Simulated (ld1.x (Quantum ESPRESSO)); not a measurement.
# Pseudopotential generation for K

System: potassium (K, Z = 19), core [Ar], reference valence 3d0.5 4s0.5 4p0, valence charge 1.
Method: ultrasoft potential, PW91, scalar-relativistic, made with ld1.x (Quantum ESPRESSO) 7.5.

### Input
```
 &input
   title='K', zed=19., rel=1, dft='PW91', iswitch=3,
   config='[Ar] 3d0.5 4s0.5 4p0',
   nld=3, rlderiv=5.05, eminld=-2.0, emaxld=5.0, deld=0.02
 /
 &inputp
   pseudotype=3, tm=.true., lloc=-1, rcloc=3.95,
   nlcc=.true., new_core_ps=.true., rcore=2.60,
   which_augfun='PSQ', rmatch_augfun_nc=.true.,
   file_pseudopw='K.UPF', file_wfcaegen='ae.wfc', file_wfcncgen='nc.wfc', file_beta='beta', file_chi='chi', file_wfcusgen='us.wfc'
 /
6
4S  1  0   0.50   0.00  2.75  3.20  0.0
4S  1  0   0.00   0.45  2.75  3.20  0.0
4P  2  1   0.00   0.00  3.05  4.25  0.0
4P  2  1   0.00   4.45  3.05  4.25  0.0
3D  3  2   0.50   0.00  4.40  4.65  0.0
3D  3  2   0.00   1.55  4.40  4.65  0.0
 &test
   configts(1)='3d0.5 4s0.5 4p0'
 /
```

Hardware: 1 CPU thread, shared host.

Run as:
```bash
ld1.x < K.in > K.out
```

### Log
```
     Program LD1 v.7.5
     --------------------------- All-electron run ----------------------------

     K
     scalar relativistic calculation

     atomic number is 19.00
     dft =PW91   lsd =0 sic =0 latt =0  beta=0.20 tr2=1.0E-14
     Exchange-correlation= PW91
                           (   1   4   2   2   0   0   0)
     mesh =1165 r(mesh) = 100.03909 a.u. xmin = -7.00 dx = 0.01250
     1 Ry =  13.60569312 eV, c = 137.03599908

     n l     nl                  e(Ry)          e(Ha)          e(eV)
     1 0     1S 1( 2.00)      -259.0444      -129.5222     -3524.4781
     2 0     2S 1( 2.00)       -26.0585       -13.0293      -354.5443
     2 1     2P 1( 6.00)       -20.6823       -10.3412      -281.3976
     3 0     3S 1( 2.00)        -2.6739        -1.3369       -36.3803
     3 1     3P 1( 6.00)        -1.4601        -0.7301       -19.8663
     3 2     3D 1( 0.50)        -0.0276        -0.0138        -0.3757
     4 0     4S 1( 0.50)        -0.2099        -0.1049        -2.8555
     4 1     4P 1( 0.00)        -0.0922        -0.0461        -1.2543

     final scf error:  6.3E-15 reached in  38 iterations

     Etot =   -1204.504393 Ry,    -602.252196 Ha,  -16388.117135 eV

     Ekin =    1211.691914 Ry,     605.845957 Ha,   16485.908344 eV
     Encl =   -2864.758018 Ry,   -1432.379009 Ha,  -38977.018459 eV
     Eh   =     515.662561 Ry,     257.831280 Ha,    7015.946553 eV
     Exc  =     -67.100850 Ry,     -33.550425 Ha,    -912.953572 eV

     normalization and overlap integrals

     s(1S/1S) =  1.000000  <r> =   0.0810  <r2> =    0.0088  r(max) =   0.0533
     s(2S/2S) =  1.000000  <r> =   0.3877  <r2> =    0.1782  r(max) =   0.3184
     s(2P/2P) =  1.000000  <r> =   0.3505  <r2> =    0.1524  r(max) =   0.2640
     s(3S/3S) =  1.000000  <r> =   1.2683  <r2> =    1.8636  r(max) =   1.0704
     s(3P/3P) =  1.000000  <r> =   1.4327  <r2> =    2.4411  r(max) =   1.1538
     s(3D/3D) =  1.000000  <r> =   9.9163  <r2> =  129.2585  r(max) =   7.5237
     s(4S/4S) =  1.000000  <r> =   4.8693  <r2> =   27.5025  r(max) =   3.9771
     s(4P/4P) =  1.000000  <r> =   7.0702  <r2> =   58.4884  r(max) =   5.7148

     ------------------------ End of All-electron run ------------------------

     --------------------- Generating US pseudopotential ---------------------

      Generating local potential from pseudized AE potential:
      Matching radius rcloc =   3.9500

      Local pseudo, rcloc= 3.977 Estimated cut-off energy=     3.96 Ry

      Computing core charge for nlcc:

       r > 2.60 : true rho core
      Core charge pseudized with two Bessel functions
      Integrated core pseudo-charge :   5.23
      Wfc-us  4S rcutus= 3.176  Estimated cut-off energy=    11.95 Ry
      Wfc-us  4S rcutus= 3.176  Estimated cut-off energy=     5.03 Ry
      Wfc-us  4P rcutus= 4.287  Estimated cut-off energy=     3.88 Ry
      Wfc-us  4P rcutus= 4.287  Estimated cut-off energy=     7.22 Ry
      Wfc-us  3D rcutus= 4.621  Estimated cut-off energy=     5.10 Ry
      Wfc-us  3D rcutus= 4.621  Estimated cut-off energy=     7.92 Ry

     Q pseudized with Bessel functions
     Expected ecutrho=      39.5961 due to l1=  1   l2=  1

       Warning: n=1, l=0 expected 0 nodes, found 1
       Setting wfc to zero for this iteration
       (This warning will only be printed once per wavefunction)

       Zero norm: self consistency problem; state:  2 (l=  0, j=0.0)

     ------------------- End of pseudopotential generation -------------------

     --------------------------- All-electron run ----------------------------

     K
     scalar relativistic calculation

     atomic number is 19.00
     dft =PW91   lsd =0 sic =0 latt =0  beta=0.20 tr2=1.0E-14
     Exchange-correlation= PW91
                           (   1   4   2   2   0   0   0)
     mesh =1165 r(mesh) = 100.03909 a.u. xmin = -7.00 dx = 0.01250
     1 Ry =  13.60569312 eV, c = 137.03599908

     n l     nl                  e(Ry)          e(Ha)          e(eV)
     1 0     1S 1( 2.00)      -259.0444      -129.5222     -3524.4781
     2 0     2S 1( 2.00)       -26.0585       -13.0293      -354.5443
     2 1     2P 1( 6.00)       -20.6823       -10.3412      -281.3976
     3 0     3S 1( 2.00)        -2.6739        -1.3369       -36.3803
     3 1     3P 1( 6.00)        -1.4601        -0.7301       -19.8663
     3 2     3D 1( 0.50)        -0.0276        -0.0138        -0.3757
     4 0     4S 1( 0.50)        -0.2099        -0.1049        -2.8555
     4 1     4P 1( 0.00)        -0.0922        -0.0461        -1.2543

     final scf error:  6.3E-15 reached in  38 iterations

     Etot =   -1204.504393 Ry,    -602.252196 Ha,  -16388.117135 eV

     Ekin =    1211.691914 Ry,     605.845957 Ha,   16485.908344 eV
     Encl =   -2864.758018 Ry,   -1432.379009 Ha,  -38977.018459 eV
     Eh   =     515.662561 Ry,     257.831280 Ha,    7015.946553 eV
     Exc  =     -67.100850 Ry,     -33.550425 Ha,    -912.953572 eV

     normalization and overlap integrals

     s(1S/1S) =  1.000000  <r> =   0.0810  <r2> =    0.0088  r(max) =   0.0533
     s(2S/2S) =  1.000000  <r> =   0.3877  <r2> =    0.1782  r(max) =   0.3184
     s(2P/2P) =  1.000000  <r> =   0.3505  <r2> =    0.1524  r(max) =   0.2640
     s(3S/3S) =  1.000000  <r> =   1.2683  <r2> =    1.8636  r(max) =   1.0704
     s(3P/3P) =  1.000000  <r> =   1.4327  <r2> =    2.4411  r(max) =   1.1538
     s(3D/3D) =  1.000000  <r> =   9.9163  <r2> =  129.2585  r(max) =   7.5237
     s(4S/4S) =  1.000000  <r> =   4.8693  <r2> =   27.5025  r(max) =   3.9771
     s(4P/4P) =  1.000000  <r> =   7.0702  <r2> =   58.4884  r(max) =   5.7148

     ------------------------ End of All-electron run ------------------------

     Computing logarithmic derivative in   5.07502

 %%%%%%%%%%%%%%%%%%%%%%%%%%%%%%%%%%%%%%%%%%%%%%%%%%%%%%%%%%%%%%%%%%%%%%%%%%%%%%
     Error in routine chargeps (1):
     negative rho
 %%%%%%%%%%%%%%%%%%%%%%%%%%%%%%%%%%%%%%%%%%%%%%%%%%%%%%%%%%%%%%%%%%%%%%%%%%%%%%

     stopping ...
```

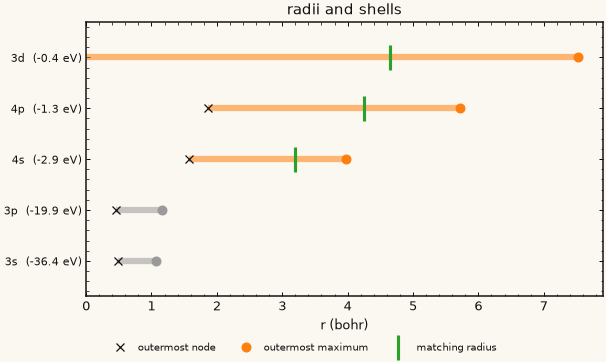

Fig. 1: Outer shells of the all-electron reference atom: each bar runs from the outermost node (or the nucleus) to the outermost maximum of u(r); the tick is the radius chosen for the pseudo-wave. Shells without a tick have no pseudo-wave of their own. Levels, nodes and maxima are from ld1.x, scalar-relativistic.

- Radii against the shells: 4s: 3.20 bohr, between node and maximum; 4p: 4.25 bohr, between node and maximum; 3d: 4.65 bohr, inside the maximum.

### What the run reported

- outcome: ended with an error
- wall time: 0.67 s

### Diagnosis

The generator stopped with the message “chargeps: negative rho”. In words: the spherical valence density built from the smooth waves and the augmentation charge turned negative at some radius.
